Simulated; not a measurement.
# States layer by layer in Cl/Ir(100)

The density of states of Cl/Ir(100), projected onto the atoms of each layer (PBEsol, 6 × 6 k-points in the plane). Symbols along the top name the layers, the dashed line is the Fermi level. The brightest or darkest 1 % of values share one colour.

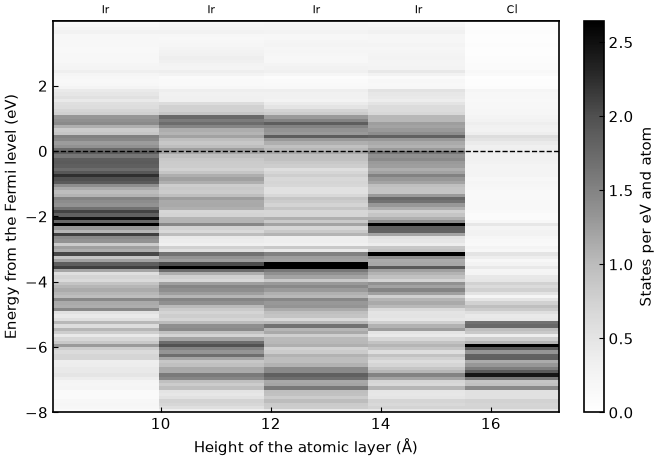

The filled Cl states in this window gather around −6.6 eV: 46 % of them lie within 0.75 eV of it. Within 1 eV of the Fermi level the Ir layer at 9.0 Å has the most states, 1.59 per eV and atom, and the Cl layer at 16.4 Å the fewest, 0.32. There is one Cl atom to 14.7 Å² of surface. Cl sits on the upper face alone, in hollows; whether it would rather sit elsewhere isn't told here. The lower face is bare. Spin–orbit coupling is left out.

Values given without a source come from calculations.

Cost of the run (relaxation of atoms and DOS, PBEsol, Ir8Cl, 18 atoms, k-mesh 6×6×1, cutoff 420 eV): 3.5 min of wall time on 4 threads of Arm Neoverse V2, shared host.
